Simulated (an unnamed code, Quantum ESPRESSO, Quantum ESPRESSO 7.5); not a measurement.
## Screening and band shifts of honeycomb InAs, 3 layers, AB stacking

Aim: how honeycomb InAs, 3 layers, AB stacking screens a field along its normal, and what the field does to its bands.

Main program and level: Quantum ESPRESSO 7.5; plane-wave DFT, LDA, GBRV ultrasoft pseudopotentials (geometry and cross-check by the unnamed code with PAW datasets; geometry under PBE-D3(BJ)).

**1. Starting point**

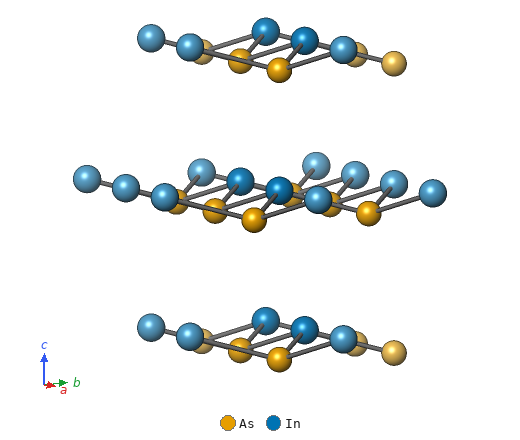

The cell as given, from the side, with the c axis up (arsenic orange, indium blue). 2×1×1 cells are drawn. Some periodic images of atoms are drawn too.

The cell holds 6 atoms: 3 As and 3 In. Its edges and angles: a = 4.360 Å, b = 4.360 Å, c = 25.580 Å, α = 90.0°, β = 90.0°, γ = 120.0°. It derives from InAs. Vacuum lies along c.

This sheet is a model structure: its symmetry is held, and its stability is not tested here.

**2. Geometry from the unnamed code**

The geometry comes first, from a plane-wave PAW code, so that the later runs on this slab share one structure.

input.yaml

```yaml
crystal:
  lattice:
    - [4.36, 0.0, 0.0]
    - [-2.18, 3.7758707605, 0.0]
    - [0.0, 0.0, 25.58]
  atoms:
    - { symbol: As, position: [0.6666666667, 0.3333333333, 0.3322908522] }
    - { symbol: In, position: [0.3333333333, 0.6666666667, 0.3580922596] }
    - { symbol: As, position: [0.0, 0.0, 0.4870992963] }
    - { symbol: In, position: [0.6666666667, 0.3333333333, 0.5129007037] }
    - { symbol: As, position: [0.6666666667, 0.3333333333, 0.6419077404] }
    - { symbol: In, position: [0.3333333333, 0.6666666667, 0.6677091478] }
kpoints:
  mp_grid: { grid: [6, 6, 1] }
hamiltonian:
  xc: pbe
  dispersion: d3bj
scf:
  occupations: { method: fermi_dirac, width: 0.05 }
  convergence: { dr2_threshold: 1.0e-08 }
efield:
  axis: 3
  dipole_correction: true
  ramp_position: 0.97
  ramp_width: 0.04
relax:
  f_tol: 0.01
  cell: { fix: [c, alpha, beta] }
output:
  write_potential: true
  write_density: true
  volumetric_format: npy
```

Started as:

```bash
$ dft run input.yaml --threads 4 --pin off --max-ram 8192MiB --backend cpu --events-out ev --progress --plain --runs-dir out
```

Numbers of over 12 decimals in the logs are rounded to 6 here.

What it wrote:

```text
Warning: relax.cell: scf.convergence.dr2_threshold = 1e-8 eV is looser than the 6e-10 eV advised for a relaxation that steers and ends on the stress (1e-10 eV for each atom of the cell: 6). What an SCF threshold leaves in a stress goes as its square root, and in the free energy as the threshold itself, and one threshold admits the most on a small cell: [figures from the program's tests cut] Set scf.convergence.dr2_threshold to 6e-10 eV or tighter. The threshold is an SCF's pass mark: one that does not reach it within its budget of iterations ends unconverged, or closes short of it on a stop that the run arms, and scf.convergence.dr2_threshold's page says what that costs each kind of run
Engine: dft, aarch64-unknown-linux-gnu
Pseudopotentials: kind: paw
Pseudopotential: As, paw, valence charge 15, recommended cutoff 420 eV (normal), As.paw
Pseudopotential: In, paw, valence charge 13, recommended cutoff 420 eV (normal), In.paw
Functional definition: PBE
  parameter kappa = 0.804
  parameter beta = 0.066725
  exchange = pbe_x(kappa = kappa, mu = beta*pi^2/3)
  correlation = pbe_c(beta = beta)
Crystal: 6 atoms, lattice volume = 421.118 Å³
Basis set: ecut = 420 eV, 8335 PW (Γ), exchange–correlation on 60×60×360 points (8 copies of the dense FFT grid, shifted against one another)
Bands: 51, of which v1, the nominal top of the filled ones, is band 42 counted from 1 (41 counted from 0)
Symmetry: 6 space group operations
Space group: P3m1 (ITA 156), of the structure as read, at distance tolerance 7.5e-5 Å
k-points: 7 of 36 (time reversal used)
Non-local potential: As, projectors of the file, l = 0: 2, l = 1: 2, l = 2: 3, l = 3: 1
Non-local potential: In, projectors of the file, l = 0: 2, l = 1: 2, l = 2: 2, l = 3: 2
PAW form: soft (Blöchl's): semilocal exchange-correlation on the pseudo side does not see the compensation charge
PAW one-centre angular grid: As, 590 points (default); XC on 64 Gauss nodes
PAW one-centre angular grid: In, 590 points (default); XC on 64 Gauss nodes
Initial density: superposition of atomic densities (neutral atoms: chi_scale 0, normalization atom), corrected by the library's trained network
Initial wavefunctions: pseudopotential atomic-orbital guess
Functional: x = pbe(κ = 0.804, μ = 0.219515), c = pbe(β = 0.066725)
SCF iter   1: F=—  HF=-31362.644866 eV  |F-HF|=—  |Δ(HF+E_count)|=         —  Δρ=2.46e-3  dr2=4.40e-1  ethr=1.77e-3  p=0.126 e·Å  D=5.43e-2 V/Å  ΔV_dip=-1.39 eV  dr2_dipole=2.01e-1  V_vac-E_F(+/−)=3.76/5.15 eV  ⟨swp⟩=7.7  Hψ=1498  notcnv=0  defer=3
efield: sawtooth ramp at fractional position 0.9700 (set: `efield.ramp_position`, or a place that a band, a saddle search or an elastic batch's reference lends), width 0.0400; the density the first Hamiltonian is built on has a dipole p = 0.126 e·Å; the dipole correction subtracts the counter field D = 5.43e-2 V/Å, which shifts the + side's vacuum level by -1.39 eV against the − side's; the planar-averaged density in the ramp window peaks in size at 2.0e-5 e/Å³
preconditioner: auto → Resta (q_TF=auto, 2.085 Å⁻¹)  ε∞=2.0  [insulator: Δε(μ)=0.543 eV  Ē_g=13.255 eV  σ=0.050 eV  W_gap=0.98  n_scr=82 (ndim 8)  ℏωp=13.3 eV  f_vac=0.534  D(μ)=0.03/eV (n_scr^D=0)  ε∞_Penn≈2.0  vacuum switching on, ρ_ref=1.3e-2 e/Å³]
SCF iter   2: F=—  HF=-31363.862736 eV  |F-HF|=—  |Δ(HF+E_count)|=    1.22e0  Δρ=2.04e-2  dr2=6.79e1  ethr=5.24e-4  p=0.388 e·Å  D=1.67e-1 V/Å  ΔV_dip=-4.26 eV  dr2_dipole=4.33e1  V_vac-E_F(+/−)=1.91/6.18 eV  ⟨swp⟩=3.7  Hψ=654  notcnv=0  defer=18  recentre
preconditioner: auto → LDOS  [insulator: Δε(μ)=0.116 eV  Ē_g=12.952 eV  σ=0.050 eV  W_gap=0.52  n_scr=82 (ndim 8)  ℏωp=13.3 eV  f_vac=0.534  D(μ)=3.97/eV (n_scr^D=10)  ε∞_Penn≈2.1  β→1.0]
SCF iter   3: F=—  HF=-31362.636726 eV  |F-HF|=—  |Δ(HF+E_count)|=    1.23e0  Δρ=2.19e-3  dr2=3.85e-1  ethr=5.24e-4  p=0.131 e·Å  D=5.63e-2 V/Å  ΔV_dip=-1.44 eV  dr2_dipole=1.83e-1  V_vac-E_F(+/−)=3.74/5.18 eV  ⟨swp⟩=3.1  Hψ=632  notcnv=0  defer=13
SCF iter   4: F=—  HF=-31362.611819 eV  |F-HF|=—  |Δ(HF+E_count)|=   2.49e-2  Δρ=1.68e-3  dr2=2.29e-1  ethr=4.59e-4  p=0.151 e·Å  D=6.50e-2 V/Å  ΔV_dip=-1.66 eV  dr2_dipole=1.09e-1  V_vac-E_F(+/−)=3.63/5.30 eV  ⟨swp⟩=1.3  Hψ=415  notcnv=0  defer=12
SCF iter   5: F=—  HF=-31362.590212 eV  |F-HF|=—  |Δ(HF+E_count)|=   2.16e-2  Δρ=7.71e-4  dr2=2.59e-2  ethr=2.73e-4  p=0.176 e·Å  D=7.57e-2 V/Å  ΔV_dip=-1.94 eV  dr2_dipole=1.22e-2  V_vac-E_F(+/−)=3.50/5.44 eV  ⟨swp⟩=2.1  Hψ=382  notcnv=0  defer=15
SCF iter   6: F=—  HF=-31362.589663 eV  |F-HF|=—  |Δ(HF+E_count)|=   5.50e-4  Δρ=4.43e-4  dr2=1.44e-2  ethr=3.08e-5  p=0.207 e·Å  D=8.89e-2 V/Å  ΔV_dip=-2.27 eV  dr2_dipole=8.55e-3  V_vac-E_F(+/−)=3.21/5.48 eV  ⟨swp⟩=2.6  Hψ=643  notcnv=0  defer=20
SCF iter   7: F=—  HF=-31362.588879 eV  |F-HF|=—  |Δ(HF+E_count)|=   7.84e-4  Δρ=2.43e-4  dr2=7.32e-3  ethr=1.72e-5  p=0.205 e·Å  D=8.80e-2 V/Å  ΔV_dip=-2.25 eV  dr2_dipole=4.76e-3  V_vac-E_F(+/−)=3.23/5.49 eV  ⟨swp⟩=1.6  Hψ=341  notcnv=0  defer=20
SCF iter   8: F=—  HF=-31362.588597 eV  |F-HF|=—  |Δ(HF+E_count)|=   2.82e-4  Δρ=1.81e-4  dr2=5.03e-3  ethr=8.72e-6  p=0.203 e·Å  D=8.72e-2 V/Å  ΔV_dip=-2.23 eV  dr2_dipole=3.19e-3  V_vac-E_F(+/−)=3.25/5.48 eV  ⟨swp⟩=1.0  Hψ=337  notcnv=0  defer=20
SCF iter   9: F=—  HF=-31362.588390 eV  |F-HF|=—  |Δ(HF+E_count)|=   2.06e-4  Δρ=1.47e-4  dr2=3.35e-3  ethr=5.99e-6  p=0.201 e·Å  D=8.65e-2 V/Å  ΔV_dip=-2.21 eV  dr2_dipole=2.10e-3  V_vac-E_F(+/−)=3.27/5.48 eV  ⟨swp⟩=1.0  Hψ=337  notcnv=0  defer=20
SCF iter  10: F=—  HF=-31362.587978 eV  |F-HF|=—  |Δ(HF+E_count)|=   4.12e-4  Δρ=3.58e-5  dr2=5.92e-5  ethr=3.99e-6  p=0.195 e·Å  D=8.37e-2 V/Å  ΔV_dip=-2.14 eV  dr2_dipole=3.01e-5  V_vac-E_F(+/−)=3.34/5.48 eV  ⟨swp⟩=2.0  Hψ=355  notcnv=0  defer=20
SCF iter  11: F=—  HF=-31362.587952 eV  |F-HF|=—  |Δ(HF+E_count)|=   2.62e-5  Δρ=1.62e-5  dr2=3.17e-6  ethr=7.05e-8  p=0.194 e·Å  D=8.33e-2 V/Å  ΔV_dip=-2.13 eV  dr2_dipole=1.35e-6  V_vac-E_F(+/−)=3.34/5.48 eV  ⟨swp⟩=2.0  Hψ=375  notcnv=0  defer=20
SCF iter  12: F=—  HF=-31362.588034 eV  |F-HF|=—  |Δ(HF+E_count)|=   8.17e-5  Δρ=5.74e-6  dr2=2.39e-7  ethr=3.78e-9  p=0.194 e·Å  D=8.34e-2 V/Å  ΔV_dip=-2.13 eV  dr2_dipole=2.63e-8  V_vac-E_F(+/−)=3.34/5.48 eV  ⟨swp⟩=2.0  Hψ=465  notcnv=0  defer=20
SCF iter  13: F=—  HF=-31362.588034 eV  |F-HF|=—  |Δ(HF+E_count)|=   2.10e-7  Δρ=2.11e-6  dr2=4.31e-8  ethr=2.85e-10  p=0.194 e·Å  D=8.34e-2 V/Å  ΔV_dip=-2.13 eV  dr2_dipole=1.26e-10  V_vac-E_F(+/−)=3.34/5.48 eV  ⟨swp⟩=2.0  Hψ=490  notcnv=0  defer=20
[...]
relax step   4: F+E_penalty+E_count = -31362.77611292 eV  Δ(F+E_penalty+E_count) = -1.576e-2 eV  max|allowed force component| = 1.479e-1 eV/Å  Δτ_max = 0.1976 Å  P = -0.031 GPa  Ω = 415.423 Å³  energy of the carried Pulay correction = +4.642e-4 eV  fix = [c, alpha, beta]  reactions: c -0.220 GPa  (9 SCF iters, accepted)
[...]
relax step   5: F+E_penalty+E_count = -31362.78355595 eV  Δ(F+E_penalty+E_count) = -7.443e-3 eV  max|allowed force component| = 1.192e-1 eV/Å  Δτ_max = 0.0993 Å  P = +0.057 GPa  Ω = 417.578 Å³  energy of the carried Pulay correction = +2.878e-4 eV  fix = [c, alpha, beta]  reactions: c +0.130 GPa  (9 SCF iters, accepted)
[...]
relax step   6: F+E_penalty+E_count = -31362.78589707 eV  Δ(F+E_penalty+E_count) = -2.341e-3 eV  max|allowed force component| = 2.731e-2 eV/Å  Δτ_max = 0.0432 Å  P = -0.018 GPa  Ω = 417.562 Å³  energy of the carried Pulay correction = +2.891e-4 eV  fix = [c, alpha, beta]  reactions: c -0.035 GPa  (8 SCF iters, accepted)
[...]
relax step   7: F+E_penalty+E_count = -31362.78609573 eV  Δ(F+E_penalty+E_count) = -1.987e-4 eV  max|allowed force component| = 4.303e-3 eV/Å  Δτ_max = 0.0127 Å  P = -0.000 GPa  Ω = 417.436 Å³  energy of the carried Pulay correction = +2.994e-4 eV  fix = [c, alpha, beta]  reactions: c -0.005 GPa  (7 SCF iters, accepted)
Initial wavefunctions: pseudopotential atomic-orbital guess (no wavefunctions were taken with the density)
iter 1 solved again at ethr=3.17e-7 eV; its pass at ethr=3.10e-3 eV (dr2=2.66e-4 eV) is discarded
SCF iter   1: F=—  HF=-31362.785722 eV  |F-HF|=—  |Δ(HF+E_count)|=         —  Δρ=9.08e-6  dr2=7.71e-8  ethr=3.17e-7  p=0.203 e·Å  D=8.81e-2 V/Å  ΔV_dip=-2.25 eV  dr2_dipole=7.27e-10  V_vac-E_F(+/−)=3.19/5.44 eV  ⟨swp⟩=3.4  Hψ=2355  notcnv=0
efield: sawtooth ramp at fractional position 0.9700 (set: `efield.ramp_position`, or a place that a band, a saddle search or an elastic batch's reference lends), width 0.0400; the density the first Hamiltonian is built on has a dipole p = 0.203 e·Å; the dipole correction subtracts the counter field D = 8.81e-2 V/Å, which shifts the + side's vacuum level by -2.25 eV against the − side's; the planar-averaged density in the ramp window peaks in size at 5.9e-8 e/Å³
eigensolver tolerance schedule: the retry pair's looser diagonalisation over-reported the residual by 3449.58 of it (diagonalisation noise at 0.54 of the residual, at the tolerance the schedule requests for it); recorded, not acted on — ethr = c·dr2/N_el stays at c = 1.0e-1
preconditioner: auto → LDOS  [insulator: Δε(μ)=0.247 eV  Ē_g=13.243 eV  σ=0.050 eV  W_gap=0.71  n_scr=82 (ndim 8)  ℏωp=13.4 eV  f_vac=0.566  D(μ)=1.11/eV (n_scr^D=4)  ε∞_Penn≈2.0  β→1.0]
SCF iter   2: F=—  HF=-31362.785781 eV  |F-HF|=—  |Δ(HF+E_count)|=   5.91e-5  Δρ=4.40e-6  dr2=7.81e-8  ethr=9.18e-11  p=0.203 e·Å  D=8.81e-2 V/Å  ΔV_dip=-2.25 eV  dr2_dipole=7.90e-10  V_vac-E_F(+/−)=3.19/5.44 eV  ⟨swp⟩=3.0  Hψ=840  notcnv=0
SCF iter   3: F=—  HF=-31362.785781 eV  |F-HF|=—  |Δ(HF+E_count)|=   3.22e-8  Δρ=1.02e-6  dr2=1.20e-8  ethr=9.18e-11  p=0.203 e·Å  D=8.81e-2 V/Å  ΔV_dip=-2.25 eV  dr2_dipole=7.50e-10  V_vac-E_F(+/−)=3.19/5.44 eV  ⟨swp⟩=2.0  Hψ=650  notcnv=0
SCF iter   4: F=-31362.785781 eV  HF=-31362.785781 eV  |F-HF|=6.86e-9  |Δ(HF+E_count)|=  8.48e-10  Δρ=4.83e-7  dr2=6.05e-9  ethr=1.19e-11  p=0.203 e·Å  D=8.81e-2 V/Å  ΔV_dip=-2.25 eV  dr2_dipole=1.62e-9  V_vac-E_F(+/−)=3.19/5.44 eV  ⟨swp⟩=13.3  Hψ=2308  notcnv=0
SCF 8 converged in 4 iterations: F = -31362.785781 eV  dr2 = 6.05e-9
relax step   8: F+E_penalty+E_count = -31362.78578065 eV  Δ(F+E_penalty+E_count) = +3.151e-4 eV  max|allowed force component| = 4.329e-3 eV/Å  Δτ_max = 0.0000 Å  P = -0.000 GPa  Ω = 417.436 Å³  fix = [c, alpha, beta]  reactions: c -0.005 GPa  stress off target by 2.40e-3 GPa on what of the cell is left free  SCF on the basis re-selected at this cell (its energy is not comparable with the rows above)  (4 SCF iters)
basis re-selected at this cell: Δ(F+E_penalty+E_count) = +3.151e-4 eV, ΔP = +0.000 GPa vs the last step (what re-selecting the basis moved, of the pressure what is left beyond the Pulay correction that the steps carried, after the strain that the cell walked since its last selection, with what the two solves' SCF thresholds leave and, on support functions, any second-order correction that the steps lacked; it is no m [...]
SCF converged after 4 iterations
Free energy (F): -31362.785781 eV
Harris-Foulkes:  -31362.785781 eV  (|F-HF|=6.86e-9)
Internal energy: -31362.775086 eV  (E = F + TS)
E sigma→0 (E₀):  -31362.780433 eV
Entropy (-TS):   -0.010695 eV (-1.782 meV/atom)
Fermi energy:    0.550709 eV
Dipole field:    D = 0.088105 V/Å  (p = 0.203248 e·Å, saw-weighted, corrected)
Work function:   Φ+ = 3.1913 eV   Φ− = 5.4450 eV
Levels:          The Fermi level and band energies are counted from a zero that moves with the ramp; work functions are not
--- Per-component energies (eV) ---
  E_band       = -1555.006699
  E_kinetic    = 1034.118584
  E_local      = -70828.600517  (includes V_loc(G=0)·N_el)
  E_nonlocal   = -911.668689
  E_hartree    = 34947.640292
  E_xc         = -881.610965
  E_vxc        = -532.646457  (∫ρ·V_xc dr)
  E_paw        = -17967.699347  (= ΣΔE_a)
  E_vpaw       = -209.803295  (= ΣTr[D̂ρ^β])
  E_aug_tail   = 0.000103  (compensation charges beyond the density's cutoff)
  E_efield     = 0.008954  (sawtooth field / dipole correction)
  E_vefield    = -1.675588  (∫n·V_field dr)
  E_ewald      = 23246.497767
  E_disp       = -1.461267  (pairwise vdW)
  E_smearing   = -0.010695  (= −TS)
  E_closure    = -0.000000  (closes the sum)
  Σ components = -31362.785781   (vs F -31362.785781, Δ=0.00e0)
--- Forces (eV/Å), atoms counted from 1 ---
  atom   1  As     0.00000000     0.00000000    -0.00062046
  atom   2  In     0.00000000    -0.00000000    -0.00123907
  atom   3  As    -0.00000000     0.00000000     0.00115771
  atom   4  In     0.00000000    -0.00000000     0.00432519
  atom   5  As     0.00000000     0.00000000    -0.00283734
  atom   6  In     0.00000000    -0.00000000    -0.00080738
  max |Σ_I F_I| component: 2.14e-5 eV/Å
--- Stress (GPa, compression-positive) ---
        0.002401       0.000000       0.000000
        0.000000       0.002401      -0.000000
       -0.000000      -0.000000      -0.005213
  P = ⅓ Tr σ = -0.0001 GPa (-0.001 kbar)
--- Band table (eV; the first three rows and the last of 7) ---
  k-point 0: bands = [... 38 lower, 0.1448, 0.1448, 0.4509, 0.5003, 0.5003, 1.4072, 1.5402, 2.1683, ... 5 higher]
  k-point 1: bands = [... 38 lower, -0.9975, -0.3048, 0.1697, 0.2271, 1.1979, 2.0549, 2.5641, 2.7649, ... 5 higher]
  k-point 2: bands = [... 38 lower, -1.0133, -0.9359, -0.2815, 0.1506, 0.9477, 1.7993, 2.1044, 2.9815, ... 5 higher]
  k-point 6: bands = [... 38 lower, -2.1865, -1.7747, -0.0686, 0.3361, 0.7717, 2.1553, 3.1232, 4.0167, ... 5 higher]
--- Relaxed structure (7 steps of the walk, 7 accepted, 1 SCFs on fresh bases) ---
  F+E_penalty+E_count = -31362.78578065 eV   max|allowed force component| = 4.329e-3 eV/Å   (the final SCF, on the basis selected at the relaxed cell)
  cell:  # Å, volume = 417.4360 Å³
    - [4.340896, 0, 0]
    - [-2.170448, 3.759326, 0]
    - [0, 0, 25.58]
  atoms:
    - { symbol: As, position: [0.666667, 0.333333, 0.349086] }
    - { symbol: In, position: [0.333333, 0.666667, 0.378710] }
    - { symbol: As, position: [-2.46716227690889e-17, -1.8503717076816678e-17, 0.481706] }
    - { symbol: In, position: [0.666667, 0.333333, 0.514302] }
    - { symbol: As, position: [0.666667, 0.333333, 0.624919] }
    - { symbol: In, position: [0.333333, 0.666667, 0.651277] }
```

Run time: 27 s. Hardware: 4 threads of Arm Neoverse V2, shared host; peak memory 0.82 GiB; 1.7 min of CPU time.

Step by step:

| step | energy less that of the first step (eV) | largest force component (eV/Å) | pressure (GPa) | volume (Å³) |
| --- | --- | --- | --- | --- |
| 1 | 0.0000 | 0.4477 | -0.35 | 421.12 |
| 2 | -0.1261 | 0.1464 | -0.18 | 415.61 |
| 3 | -0.1723 | 0.0776 | -0.06 | 415.15 |
| 4 | -0.1881 | 0.1479 | -0.03 | 415.42 |
| 5 | -0.1955 | 0.1192 | 0.06 | 417.58 |
| 6 | -0.1979 | 0.0273 | -0.02 | 417.56 |
| 7 | -0.1981 | 0.0043 | 0.00 | 417.44 |
| 8* | -0.1977 | 0.0043 | 0.00 | 417.44 |

Relaxation steps marked * repeat the geometry before them on a plane-wave basis chosen anew for their cell, so energy and pressure can jump there.

Forces are held to the 6 operations that the run works with; a distortion that breaks them can't arise in this run.

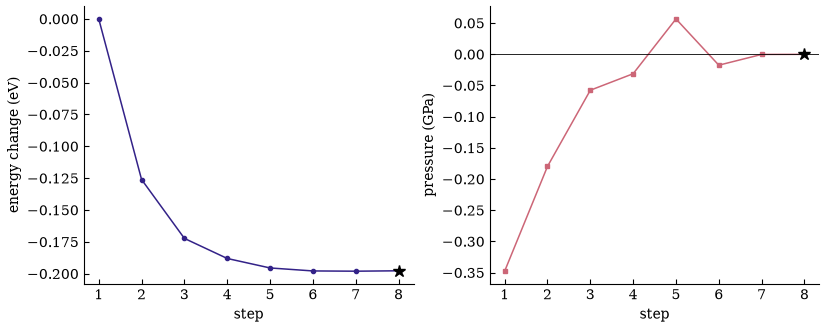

Energy and pressure along the relaxation. Stars mark steps on a basis chosen anew.

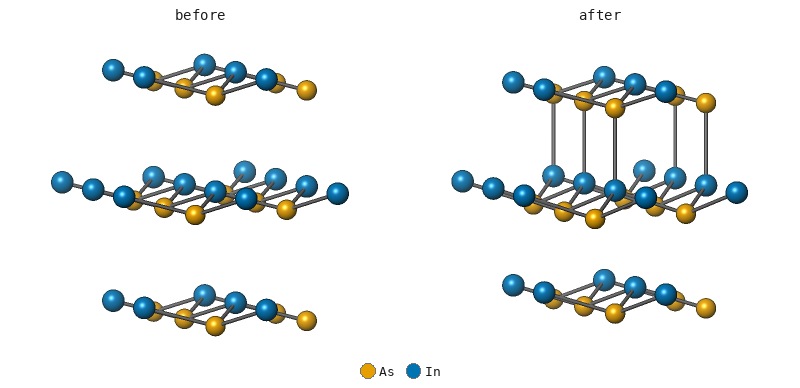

Before and after, at one scale.

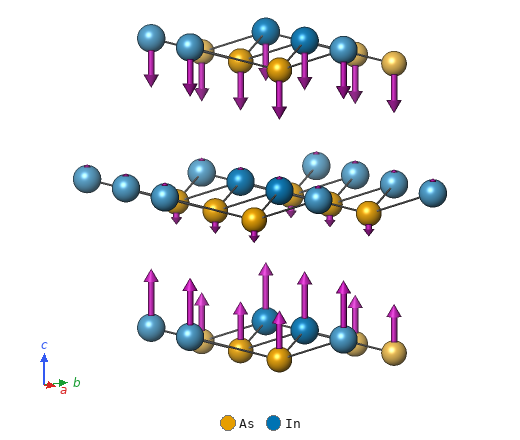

Displacements in the relaxation, exaggerated, measured against the changing cell; the longest in the cell stands for 0.53 Å. 2×1×1 cells are drawn. Some periodic images of atoms are drawn too.

```
cell as run  before  after  change
      a (Å)   4.360  4.341  -0.4 %
      b (Å)   4.360  4.341  -0.4 %
```

The atoms that moved most (Å, along periodic axes as changes of fractional coordinates times the final cell, across vacuum about the mean position):

| atom | dx | dy | dz | length |
| --- | --- | --- | --- | --- |
| In2 | 0.000 | 0.000 | 0.527 | 0.527 |
| As5 | 0.000 | 0.000 | -0.435 | 0.435 |
| As1 | 0.000 | 0.000 | 0.430 | 0.430 |
| In6 | 0.000 | 0.000 | -0.420 | 0.420 |
| As3 | 0.000 | 0.000 | -0.138 | 0.138 |
| In4 | 0.000 | 0.000 | 0.036 | 0.036 |

Final coordinates:

```xyz
6
Lattice="4.3409 0.0000 0.0000 -2.1704 3.7593 0.0000 0.0000 0.0000 25.5800" Properties=species:S:1:pos:R:3
As    2.1704    1.2531    8.9296
In    0.0000    2.5062    9.6874
As    0.0000    0.0000   12.3221
In    2.1704    1.2531   13.1558
As    2.1704    1.2531   15.9854
In    0.0000    2.5062   16.6597
```

Read from the output:

```
free energy                     : -31362.7858 eV
energy at zero smearing         : -31362.7804 eV
smearing term TS                : 0.01069 eV
Fermi energy                    : 0.5507 eV
symmetry operations             : 6
work function of the upper face : 3.191 eV
work function of the lower face : 5.445 eV
dipole along the normal         : 0.2032 e·Å
```

(Part 1 of 6 ends here.)

[Logs are printed without paths, hosts, clocks, repeated set-up lines and the standing remarks that a program may print on its own settings, such as how far it seeks lower states.]

[Hosts, paths, dates, database ids (printed as entryN), source tags and the programs' standing remarks are cut or masked in the printed files.]

[Maps of the electrostatic potential energy from the unnamed code leave out the sawtooth potential of an applied field or a dipole correction, so their vacuum need not be flat; planar profiles and work functions include it.]
